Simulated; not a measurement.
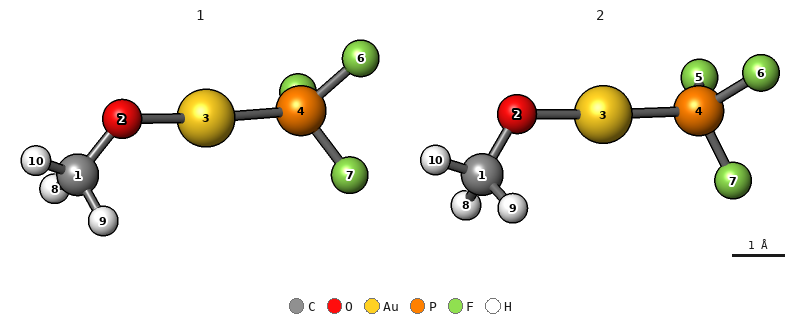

Two geometries of CH3AuF3OP, drawn at one scale. One is the start of a relaxation, the other its converged end. A ball-and-stick model, seen at a tilt.

Computed with RKS PBE0-D4/def2-TZVP. (force threshold 0.005 eV/Å; at most 150 steps)

> Which one is relaxed?

Structure 2 is the relaxed one. The start comes from GFN2-xTB. H8 moves most after the best rigid fit: 0.40 Å. By element the largest moves are H 0.40 Å, F 0.39 Å, O 0.30 Å, Au 0.16 Å, C 0.09 Å, P 0.04 Å. Near-neighbour distances that change, for instance: Au3–P4 2.213 → 2.151 Å, O2–Au3 1.977 → 1.942 Å, P4–F5 1.579 → 1.546 Å, C1–O2 1.389 → 1.400 Å. Among the angles between lasting bonds that change: F6–P4–F7 95.5° → 99.6°, Au3–P4–F7 120.8° → 116.9°, F5–P4–F6 95.3° → 99.2°. The energy falls by 19.4 kJ/mol in 25 accepted moves (29 points after the start). Largest force component: 2.1 eV/Å at the start, 0.0024 eV/Å at the end. The line search rejected the trial steps at points 12, 14, 16, 24 of the run, counted from 0. The forces were under the threshold at step 10 (counted from 0), but the run went on from there. The run took 2.5 min on 4 threads of Arm Neoverse V2 (shared host).
